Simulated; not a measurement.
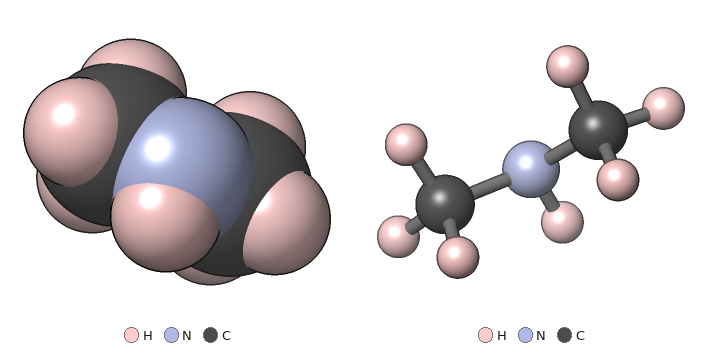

Two views of one molecule.

The computed structure is the end point of a PBE0-D4/def2-TZVP optimisation.

What does the picture show?

It has 10 atoms: 2 carbon, 7 hydrogen and 1 nitrogen (C₂H₇N). The point group is Cs. Coordination: 1 N trigonal pyramidal; 2 C tetrahedral.

The parts below concern this one geometry. Atoms keep their numbers from picture to picture.

**Geometry**

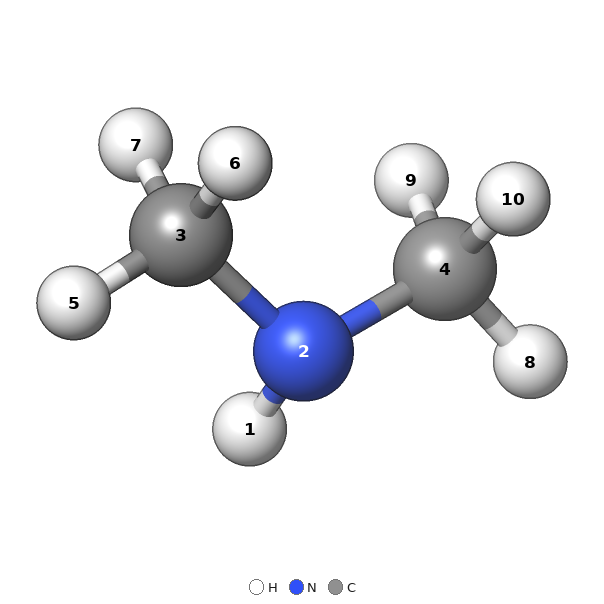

Numbered structure.

Estimate the angles H1–N2–C3, C3–N2–C4, N2–C3–H5, N2–C3–H7, N2–C3–H6.

| angle | degrees |
| --- | --- |
| H1–N2–C3 | 109.8 |
| C3–N2–C4 | 112.8 |
| N2–C3–H5 | 110.0 |
| N2–C3–H7 | 114.0 |
| N2–C3–H6 | 109.4 |

**Electronic properties**

Properties computed with RKS BLYP-D4/def2-TZVPP.

> Estimate the dispersion correction.

−27.4 kJ/mol.

**Thermal motion**

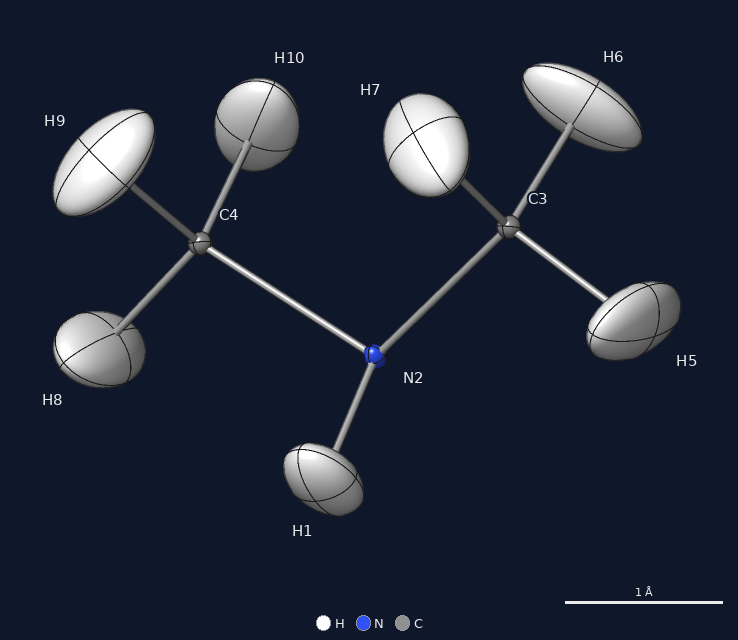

Displacement ellipsoids at the 50 % level, enlarged 1.5 times, from the internal vibrations of the free molecule (harmonic, no overall translation or rotation; no half-axis is drawn under 0.075 Å). Vibrations computed with RKS PBE0-D4/def2-TZVP. Temperature: 200 K.

Give the displacement parameters, one line for each set of equivalent atoms.

```tsv
atom	U_eq (Å²)	rms amplitudes (Å)
H1	0.0121	0.074, 0.107, 0.140
N2	0.0010	0.024, 0.032, 0.037
C3, C4	0.00081	0.023, 0.024, 0.036
H5, H8	0.0189	0.078, 0.118, 0.192
H6, H10	0.0184	0.074, 0.119, 0.188
H7, H9	0.0180	0.075, 0.122, 0.183
```

**Dipole moment**

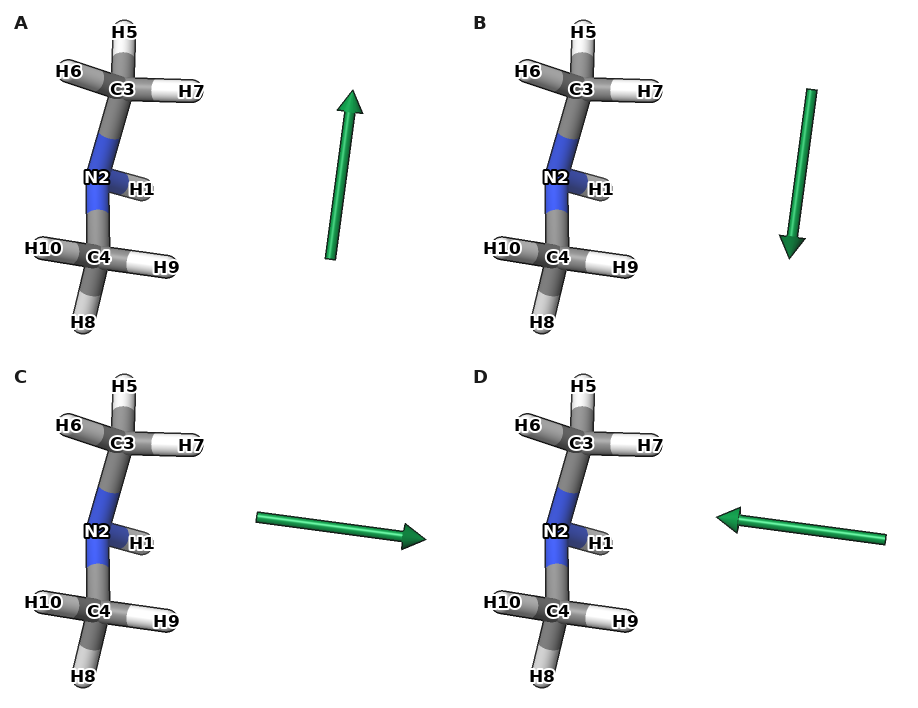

The same molecule four times, each with an arrow. Method: RKS PBE0-D4/def2-TZVP.

> Which arrow points along the dipole moment, from the negative to the positive end?

C. The dipole moment is 0.96 D; it points from the side of H6, H10 to the side of H7, H9 (the outermost atoms at the two ends).

Wall-clock times with 10 atoms in the input: BLYP-D4/def2-TZVPP, 0.45 s; PBE0-D4/def2-TZVP relaxation, 3.2 s; PBE0-D4/def2-TZVP vibrational analysis, 25 s. They ran on 11 threads of AMD EPYC 7R13. Launch command: `dft run in.yaml --threads 11 --pin off --events-out ev --progress --plain --max-ram 174080MiB --backend cpu`. Each time covers all that its run computed. The hosts were shared, and the program was a development build.
